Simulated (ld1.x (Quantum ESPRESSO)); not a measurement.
**Silver: generating and testing a TM potential**

Task: generate the file, and judge it by its errors in other configurations, its logarithmic derivatives, its ghosts and its cutoff.

Program: ld1.x (Quantum ESPRESSO) 7.5. Reference atom: PBEsol, scalar-relativistic, spherical and spin-unpolarised. All values are calculated.

## 1. Settings

Typed settings, in words:

```
element                 : silver (Ag, Z = 47)
type                    : norm-conserving Troullier–Martins (Kleinman–Bylander form)
frozen core             : [Kr]
valence charge          : 11
reference configuration : 4d10 5s1 5p0
partial waves           : 5s (bound): rc 2.75 bohr; 5p (bound, empty): rc 4.20 bohr; 4d (bound): rc 1.20 bohr
local potential         : all-electron potential smoothed inside 1.60 bohr (lloc = -1)
core correction         : not asked for
```

## 2. The generation run

Input file Ag.in:

```
 &input
   title='Ag', zed=47., rel=1, dft='PBESOL', iswitch=3,
   config='[Kr] 4d10 5s1 5p0',
   nld=3, rlderiv=4.55, eminld=-3.0, emaxld=5.0, deld=0.02
 /
 &inputp
   pseudotype=2, tm=.true., lloc=-1, rcloc=1.60,
   nlcc=.false.,
   file_pseudopw='Ag.UPF', file_wfcaegen='ae.wfc', file_wfcncgen='nc.wfc', file_beta='beta', file_chi='chi'
 /
3
5S  1  0   1.00   0.00  2.75  2.75  0.0
5P  2  1   0.00   0.00  4.20  4.20  0.0
4D  3  2  10.00   0.00  1.20  1.20  0.0
 &test
   configts(1)='4d10 5s1 5p0'
 /
```

Started as:

```
ld1.x < Ag.in > Ag.out
```

The output, Ag.out (without the banner and most projector matrices):

```text
     Program LD1 v.7.5
     --------------------------- All-electron run ----------------------------

     Ag
     scalar relativistic calculation

     atomic number is 47.00
     dft =PBESOL   lsd =0 sic =0 latt =0  beta=0.20 tr2=1.0E-14
     Exchange-correlation= PBESOL
                           (   1   4  10   8   0   0   0)
     mesh =1237 r(mesh) =  99.46963 a.u. xmin = -7.00 dx = 0.01250
     1 Ry =  13.60569312 eV, c = 137.03599908

     n l     nl                  e(Ry)          e(Ha)          e(eV)
     1 0     1S 1( 2.00)     -1860.7139      -930.3570    -25316.3028
     2 0     2S 1( 2.00)      -273.9810      -136.9905     -3727.7009
     2 1     2P 1( 6.00)      -245.7977      -122.8988     -3344.2476
     3 0     3S 1( 2.00)       -50.2097       -25.1048      -683.1372
     3 1     3P 1( 6.00)       -40.9546       -20.4773      -557.2152
     4 0     4S 1( 2.00)        -6.9800        -3.4900       -94.9679
     4 1     4P 1( 6.00)        -4.3006        -2.1503       -58.5130
     3 2     3D 1(10.00)       -26.3487       -13.1744      -358.4925
     4 2     4D 1(10.00)        -0.5478        -0.2739        -7.4526
     5 0     5S 1( 1.00)        -0.3249        -0.1624        -4.4204
     5 1     5P 1( 0.00)        -0.0491        -0.0246        -0.6684

     final scf error:  4.2E-15 reached in  26 iterations

     Etot =  -10627.010055 Ry,   -5313.505027 Ha, -144587.837622 eV

     Ekin =   11039.570900 Ry,    5519.785450 Ha,  150201.013873 eV
     Encl =  -25693.276698 Ry,  -12846.638349 Ha, -349574.838074 eV
     Eh   =    4319.743760 Ry,    2159.871880 Ha,   58773.107973 eV
     Exc  =    -293.048017 Ry,    -146.524009 Ha,   -3987.121395 eV

     normalization and overlap integrals

     s(1S/1S) =  1.000000  <r> =   0.0311  <r2> =    0.0013  r(max) =   0.0202
     s(2S/2S) =  1.000000  <r> =   0.1350  <r2> =    0.0215  r(max) =   0.1136
     s(2P/2P) =  1.000000  <r> =   0.1177  <r2> =    0.0169  r(max) =   0.0907
     s(3S/3S) =  1.000000  <r> =   0.3688  <r2> =    0.1556  r(max) =   0.3328
     s(3P/3P) =  1.000000  <r> =   0.3678  <r2> =    0.1571  r(max) =   0.3246
     s(4S/4S) =  1.000000  <r> =   0.9118  <r2> =    0.9430  r(max) =   0.8186
     s(4P/4P) =  1.000000  <r> =   1.0010  <r2> =    1.1503  r(max) =   0.8714
     s(3D/3D) =  1.000000  <r> =   0.3459  <r2> =    0.1426  r(max) =   0.2725
     s(4D/4D) =  1.000000  <r> =   1.4189  <r2> =    2.5100  r(max) =   1.0381
     s(5S/5S) =  1.000000  <r> =   3.1342  <r2> =   11.4663  r(max) =   2.4902
     s(5P/5P) =  1.000000  <r> =   5.3545  <r2> =   35.4286  r(max) =   3.7616

     ------------------------ End of All-electron run ------------------------

     --------------------- Generating NC pseudopotential ---------------------

      Generating local potential from pseudized AE potential:
      Matching radius rcloc =   1.6000

      Local pseudo, rcloc= 1.608 Estimated cut-off energy=     9.84 Ry

      Wfc   5S  rcut= 2.718  Using Troullier-Martins method

      Wfc   5P  rcut= 4.157  Using Troullier-Martins method

      Wfc   4D  rcut= 1.191  Using Troullier-Martins method

     ------------------- End of pseudopotential generation -------------------

     [... the all-electron block is printed once more ...]


     Computing logarithmic derivative in   4.56593
     Message from routine run_pseudo:
     Warning: convergence not achieved
     Computing logarithmic derivative in   4.56593
     Computing the partial wave expansion
     R is outside the sphere for l=    0 j= 0.00
     R is outside the sphere for l=    1 j= 0.00
     R is outside the sphere for l=    2 j= 0.00

     ---------------------- Testing the pseudopotential ----------------------

     Ag
     scalar relativistic calculation

     atomic number is 47.00   valence charge is 11.00
     dft =PBESOL   lsd =0 sic =0 latt =0  beta=0.20 tr2=1.0E-14
     mesh =1237 r(mesh) =  99.46963 xmin = -7.00 dx = 0.01250

     n l     nl             e AE (Ry)        e PS (Ry)    De AE-PS (Ry)
     3 2     4D   1(10.00)       -0.54776       -0.54775       -0.00001
     1 0     5S   1( 1.00)       -0.32490       -0.32490        0.00000
     2 1     5P   1( 0.00)       -0.04913       -0.04913        0.00000

     eps = 5.5E-11  iter =201

     Etot =  -10627.010055 Ry,   -5313.505027 Ha, -144587.837622 eV
     Etotps =   -74.186639 Ry,     -37.093319 Ha,   -1009.360641 eV

     Ekin =      67.033630 Ry,      33.516815 Ha,     912.038995 eV
     Encl =    -188.408914 Ry,     -94.204457 Ha,   -2563.433868 eV
     Ehrt =      71.852078 Ry,      35.926039 Ha,     977.597323 eV
     Ecxc =     -11.345325 Ry,      -5.672662 Ha,    -154.361004 eV
     Epseu=     -13.318108 Ry,      -6.659054 Ha,    -181.202087 eV

     ---------------------- End of pseudopotential test ----------------------
```

It took 2.5 s on 1 thread of Intel Xeon 6975P-C, shared host. This counts the later configuration tests of the new file too.

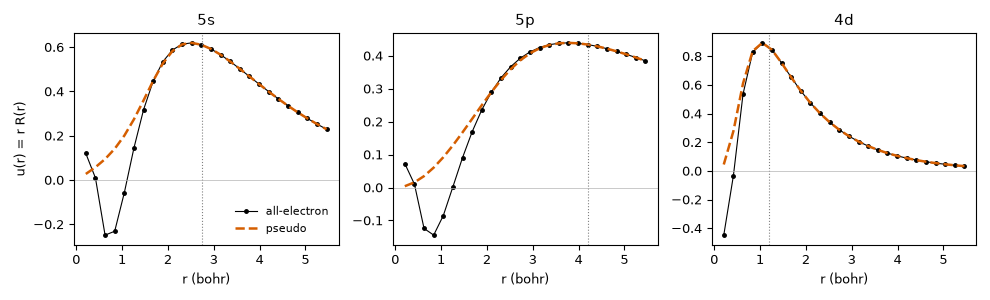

All-electron and pseudo partial waves (5s, 5p, 4d), with the matching radii dotted. The curves join 26 sampled radii, too few to resolve the innermost nodes.

## 3. Testing the new file in other configurations

Input file Ag.test.in:

```
 &input
   title='Ag', zed=47., rel=1, dft='PBESOL', iswitch=2,
   config='[Kr] 4d10 5s1 5p0'
 /
 &test
   file_pseudo='Ag.UPF', nconf=8,
   configts(1)='4d10 5s1 5p0',
   configts(2)='4d10 5s0 5p0',
   configts(3)='4d9 5s0 5p0',
   configts(4)='4d8 5s0 5p0',
   configts(5)='4d10 5s0 5p1',
   configts(6)='4d9 5s2 5p0',
   configts(7)='4d7 5s0 5p0',
   configts(8)='4d10 5s0.5 5p0'
 /
```

Started as:

```
ld1.x < Ag.test.in > Ag.test.out
```

Ag.test.out, the pseudopotential blocks, each with the warnings that came before it:

```text
     Warning: convergence not achieved
     ---------------------- Testing the pseudopotential ----------------------

     Ag
     scalar relativistic calculation

     atomic number is 47.00   valence charge is 11.00
     dft =PBESOL   lsd =0 sic =0 latt =0  beta=0.20 tr2=1.0E-14
     mesh =1237 r(mesh) =  99.46963 xmin = -7.00 dx = 0.01250

     n l     nl             e AE (Ry)        e PS (Ry)    De AE-PS (Ry)
     3 2     4D   1(10.00)       -0.54776       -0.54775       -0.00001
     1 0     5S   1( 1.00)       -0.32490       -0.32490        0.00000
     2 1     5P   1( 0.00)       -0.04913       -0.04913        0.00000

     eps = 7.1E-10  iter =201

     Etot =  -10627.010055 Ry,   -5313.505027 Ha, -144587.837622 eV
     Etotps =   -74.186639 Ry,     -37.093319 Ha,   -1009.360641 eV

     Ekin =      67.033630 Ry,      33.516815 Ha,     912.038995 eV
     Encl =    -188.408914 Ry,     -94.204457 Ha,   -2563.433868 eV
     Ehrt =      71.852078 Ry,      35.926039 Ha,     977.597323 eV
     Ecxc =     -11.345325 Ry,      -5.672662 Ha,    -154.361004 eV
     Epseu=     -13.318108 Ry,      -6.659054 Ha,    -181.202087 eV

     ---------------------- End of pseudopotential test ----------------------

     ---------------------- Testing the pseudopotential ----------------------

     Ag
     [...]
     n l     nl             e AE (Ry)        e PS (Ry)    De AE-PS (Ry)
     3 2     4D   1(10.00)       -1.14970       -1.14763       -0.00207
     1 0     5S   1( 0.00)       -0.82558       -0.82561        0.00002
     2 1     5P   1( 0.00)       -0.45342       -0.46159        0.00817  !

     eps = 1.8E-15  iter =  7

     Etot =  -10626.440783 Ry,   -5313.220392 Ha, -144580.092288 eV
     Etotps =   -73.617161 Ry,     -36.808581 Ha,   -1001.612507 eV
     dEtot_ae =       0.569272 Ry
     dEtot_ps =       0.569477 Ry,   Delta E=      -0.000206 Ry

     [...]
     ---------------------- End of pseudopotential test ----------------------

     Warning: n=2, l=1 expected 0 nodes, found 1
     ---------------------- Testing the pseudopotential ----------------------

     Ag
     [...]
     n l     nl             e AE (Ry)        e PS (Ry)    De AE-PS (Ry)
     3 2     4D   1( 9.00)       -2.12305       -2.12602        0.00297
     1 0     5S   1( 0.00)       -1.52198       -1.51929       -0.00270
     2 1     5P   1( 0.00)       -1.04282       -1.04282        0.00000

     eps = 6.7E-16  iter =  7

     Etot =  -10624.815478 Ry,   -5312.407739 Ha, -144557.978885 eV
     Etotps =   -71.991877 Ry,     -35.995939 Ha,    -979.499391 eV
     dEtot_ae =       2.194577 Ry
     dEtot_ps =       2.194761 Ry,   Delta E=      -0.000185 Ry

     [...]
     ---------------------- End of pseudopotential test ----------------------

     Warning: n=1, l=0 expected 0 nodes, found 1
     ---------------------- Testing the pseudopotential ----------------------

     Ag
     [...]
     n l     nl             e AE (Ry)        e PS (Ry)    De AE-PS (Ry)
     3 2     4D   1( 8.00)       -3.21369       -3.22949        0.01580  !
     1 0     5S   1( 0.00)       -2.30154       -2.46207        0.16053  !
     2 1     5P   1( 0.00)       -1.72883       -1.72883        0.00000

     eps = 3.8E-16  iter = 10

     Etot =  -10622.156167 Ry,   -5311.078084 Ha, -144521.797113 eV
     Etotps =   -69.323550 Ry,     -34.661775 Ha,    -943.194951 eV
     dEtot_ae =       4.853888 Ry
     dEtot_ps =       4.863089 Ry,   Delta E=      -0.009201 Ry

     [...]
     ---------------------- End of pseudopotential test ----------------------

     ---------------------- Testing the pseudopotential ----------------------

     Ag
     [...]
     n l     nl             e AE (Ry)        e PS (Ry)    De AE-PS (Ry)
     3 2     4D   1(10.00)       -0.69492       -0.68918       -0.00574  !
     1 0     5S   1( 0.00)       -0.42467       -0.42236       -0.00231
     2 1     5P   1( 1.00)       -0.12339       -0.12286       -0.00053

     eps = 6.2E-15  iter = 15

     Etot =  -10626.721252 Ry,   -5313.360626 Ha, -144583.908254 eV
     Etotps =   -73.898416 Ry,     -36.949208 Ha,   -1005.439175 eV
     dEtot_ae =       0.288803 Ry
     dEtot_ps =       0.288222 Ry,   Delta E=       0.000581 Ry

     [...]
     ---------------------- End of pseudopotential test ----------------------

     Warning: convergence not achieved
     ---------------------- Testing the pseudopotential ----------------------

     Ag
     [...]
     n l     nl             e AE (Ry)        e PS (Ry)    De AE-PS (Ry)
     3 2     4D   1( 9.00)       -0.78707       -0.79408        0.00700  !
     1 0     5S   1( 2.00)       -0.41107       -0.40945       -0.00161
     2 1     5P   1( 0.00)       -0.08764       -0.10996        0.02232  !

     eps = 1.2E-11  iter =201

     Etot =  -10626.712334 Ry,   -5313.356167 Ha, -144583.786919 eV
     Etotps =   -73.885154 Ry,     -36.942577 Ha,   -1005.258733 eV
     dEtot_ae =       0.297721 Ry
     dEtot_ps =       0.301485 Ry,   Delta E=      -0.003764 Ry

     [...]
     ---------------------- End of pseudopotential test ----------------------

     ---------------------- Testing the pseudopotential ----------------------

     Ag
     [...]
     n l     nl             e AE (Ry)        e PS (Ry)    De AE-PS (Ry)
     3 2     4D   1( 7.00)       -4.40111       -4.43742        0.03632  !
     1 0     5S   1( 0.00)       -3.15075       -3.78311        0.63235  !
     2 1     5P   1( 0.00)       -2.49306       -2.49306        0.00000

     eps = 2.9E-16  iter =  7

     Etot =  -10618.356719 Ry,   -5309.178360 Ha, -144470.102990 eV
     Etotps =   -65.498112 Ry,     -32.749056 Ha,    -891.147209 eV
     dEtot_ae =       8.653336 Ry
     dEtot_ps =       8.688527 Ry,   Delta E=      -0.035191 Ry

     [...]
     ---------------------- End of pseudopotential test ----------------------

     Warning: convergence not achieved
     ---------------------- Testing the pseudopotential ----------------------

     Ag
     [...]
     n l     nl             e AE (Ry)        e PS (Ry)    De AE-PS (Ry)
     3 2     4D   1(10.00)       -0.83643       -0.83554       -0.00088
     1 0     5S   1( 0.50)       -0.56645       -0.56658        0.00013
     2 1     5P   1( 0.00)       -0.23895       -0.24007        0.00112

     eps = 2.6E-10  iter =201

     Etot =  -10626.788108 Ry,   -5313.394054 Ha, -144584.817875 eV
     Etotps =   -73.964606 Ry,     -36.982303 Ha,   -1006.339729 eV
     dEtot_ae =       0.221947 Ry
     dEtot_ps =       0.222033 Ry,   Delta E=      -0.000086 Ry

     [...]
     ---------------------- End of pseudopotential test ----------------------
```

The tests as a table, with energies relative to 4d10 5s1 5p0. A star marks tests that logged a warning.

```tsv
valence configuration	charge	ΔE all-electron (eV)	error AE − PS (meV)
4d10 5s0 5p0	+1	7.745	-2.8
4d9 5s0 5p0 *	+2	29.859	-2.5
4d8 5s0 5p0 *	+3	66.041	-125
4d10 5s0 5p1	0	3.929	+7.9
4d9 5s2 5p0 *	0	4.051	-51
4d7 5s0 5p0	+4	117.735	-479
4d10 5s0.5 5p0 *	+0.5	3.020	-1.2
```

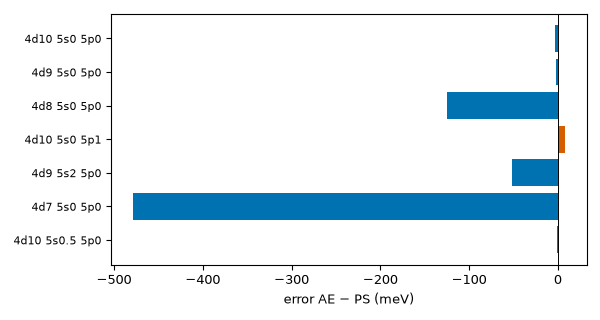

Error of the potential in each test configuration.

## 4. Does it scatter like the atom?

Taken from the files of the generation run. The phase is arctan(r·u′/u) with u = r·R, unwrapped, with energies in Ry. A pole is an energy at which the radial function vanishes at the test radius. The pseudo phase is shifted by a multiple of π to meet the all-electron one at the reference energy. Levels narrower than the energy grid can be missing from the poles. The last column is the largest difference on the grid between −1 and +1 Ry.

| channel | radius (bohr) | reference (Ry) | poles AE | poles PS | window around the reference with phases within 0.05 rad (Ry) | largest difference near zero (rad) |
| --- | --- | --- | --- | --- | --- | --- |
| s | 4.57 | -0.32 | -0.15, 2.05 | -0.15, 1.98, 4.87 | below 0.7 | 0.067 |
| p | 4.57 | -0.05 | 0.37, 2.68 | 0.22, 0.41, 2.76 | below 0.2 | 3.118 |
| d | 4.57 | -0.55 | -0.55, 1.28, 3.91 | -0.55, 1.28, 3.93 | below 2.4 | 0.002 |

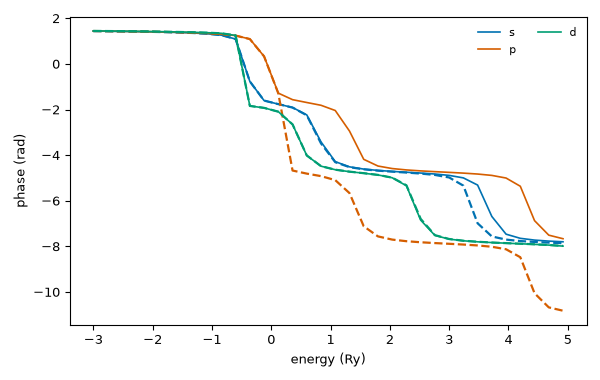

Phases by channel: all-electron solid, pseudo dashed.

## 5. Cutoff and ghost test in a Bessel basis

This step uses the generator's waves and projectors in a separate script. Basis: spherical Bessel functions vanishing at 20 bohr, q² up to the cutoff; potential fixed at the reference.

All-electron valence levels (Ry): 5s -0.3249, 5p -0.0491, 4d -0.5478. The lowest levels of each channel (Ry) by cutoff; the last column sums, over occupied levels, occupation times the distance from the level at 400 Ry. A positive value at high cutoff is not a bound level.

| cutoff (Ry) | s #1 | s #2 | p #1 | d #1 | f #1 | Σ f·Δε (mRy) |
| --- | --- | --- | --- | --- | --- | --- |
| 8 | -0.7721 | -0.3158 | -0.0490 | 0.0598 | 0.1113 | 6084.6 |
| 18 | -3.8161 | -0.3247 | -0.0490 | -0.0213 | 0.1113 | 5264.7 |
| 35 | -4.3567 | -0.3249 | -0.0490 | -0.3977 | 0.1113 | 1500.6 |
| 50 | -4.3881 | -0.3249 | -0.0490 | -0.5225 | 0.1113 | 252.5 |
| 80 | -4.3901 | -0.3249 | -0.0490 | -0.5472 | 0.1113 | 6.0 |
| 100 | -4.3901 | -0.3249 | -0.0490 | -0.5477 | 0.1113 | 0.7 |
| 120 | -4.3901 | -0.3249 | -0.0490 | -0.5477 | 0.1113 | 0.6 |
| 400 | -4.3901 | -0.3249 | -0.0490 | -0.5478 | 0.1113 | 0.0 |

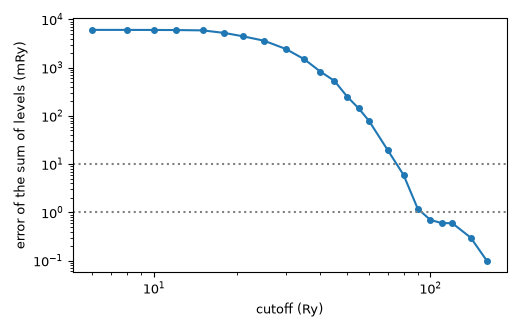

Occupation-weighted error of the valence levels against the cutoff; the dotted lines mark 10 and 1 mRy.

The sum stays within 10 mRy from 80 Ry and within 1 mRy from 100 Ry. The sum leaves out empty levels, which can need more. Ghost test: ghost state, bound below the all-electron valence or empty levels of the same l: s at -59.7 eV.

## 6. Results

```
                                                quantity                      value
               cutoffs for 10 and 1 mRy, occupied levels           80 Ry and 100 Ry
                                            bound ghosts             s at -59.73 eV
                            largest test error (AE − PS)  -479 meV, for 4d7 5s0 5p0
largest phase difference near zero energy, channels read                  3.118 rad
```

What this shows: A bound ghost (s) makes it unfit for use: electrons can fall into a state that the atom doesn't have. By total energies transferability is poor: the largest error is 479 meV on 117.7 eV, for 4d7 5s0 5p0. That test lies far up in energy; among those under 40 eV, nearer to bonding, the largest error is 51 meV. The potential is hard: the looser tolerance needs 80 Ry. The slowest occupied level is 4d: taken alone it needs 80 Ry to come within 1 mRy, against 18 Ry for 5s. Of the channels read, p scatters worst near zero energy, by up to 3.12 rad. A step near π is an extra or missing state, not a misfit of shape. These are tests on the free atom; a crystal test is still owed.
